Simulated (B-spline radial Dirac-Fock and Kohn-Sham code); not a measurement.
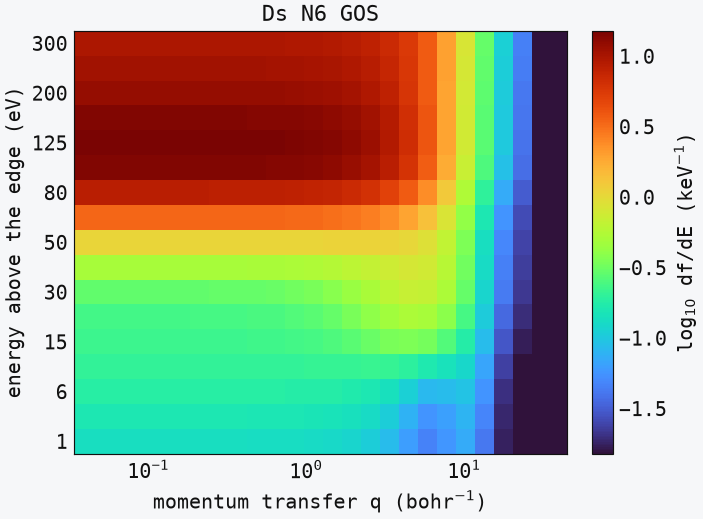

The generalised oscillator strength of one subshell against momentum transfer and energy above the edge (a Bethe surface; one row an energy, not to scale). The figure is for neutral darmstadtium, N6 (4f5/2) edge at 952.2 eV (a computed orbital energy). The calculation used first Born approximation, a Dirac–Hartree–Slater potential with a Latter tail, continuum alone (no white lines) (a B-spline radial atomic code).

Q: What is the optical limit 40 eV above the edge?

A: 0.497 keV⁻¹.

Q: Is there a maximum at finite q at 40 eV above the edge?

A: Yes, 0.807 keV⁻¹ near q = 4.4 bohr⁻¹.
